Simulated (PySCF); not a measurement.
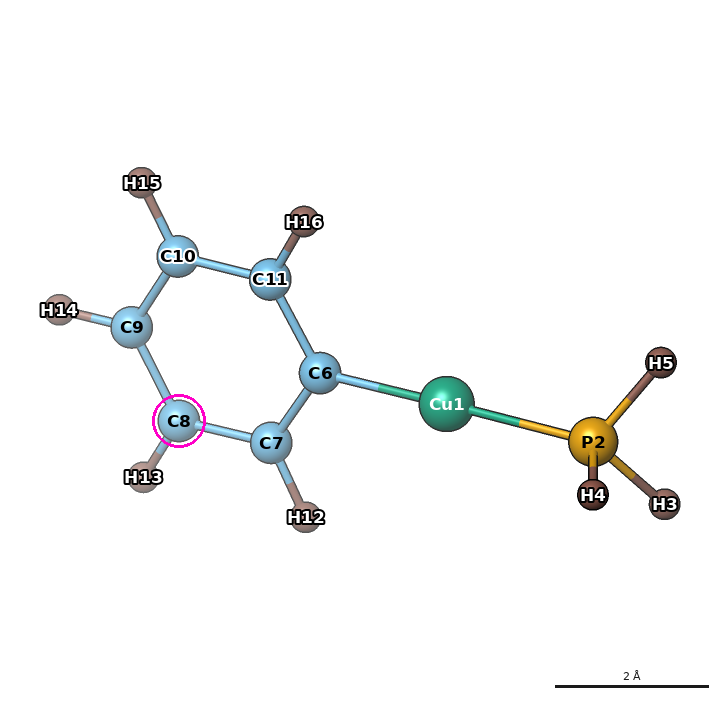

Orthographic view. Distant atoms are faded towards the background colour. The species is neutral and a spin singlet. The geometry was computed by an optimisation with PBE0-D3(BJ)/def2-SVP. No frequency run is at hand to confirm it as a minimum.

Q: Name the neighbours of the circled atom.

A: The circled atom is C8; it is bonded to C7, C9, H13.

Q: What is the shortest path along bonds from the circled atom to H4?

A: C8–C7–C6–Cu1–P2–H4, 5 bonds; through space the two are 7.16 Å apart.

Q: Of C9 and C10, which is nearer the viewer?

A: C10; the bond to C9 points away from the viewer, so it looks shorter than its 1.39 Å.

Q: Which atom is nearest the viewer?

A: H4, 3.0 Å in front of the mean position.

Time and hardware: the PBE0-D3(BJ)/def2-SVP geometry optimisation behind this (16 atoms in its input) needed 2.7 min on one thread of Arm Neoverse V2, with a peak memory of 0.75 GiB. The host was shared, so the time is rough.
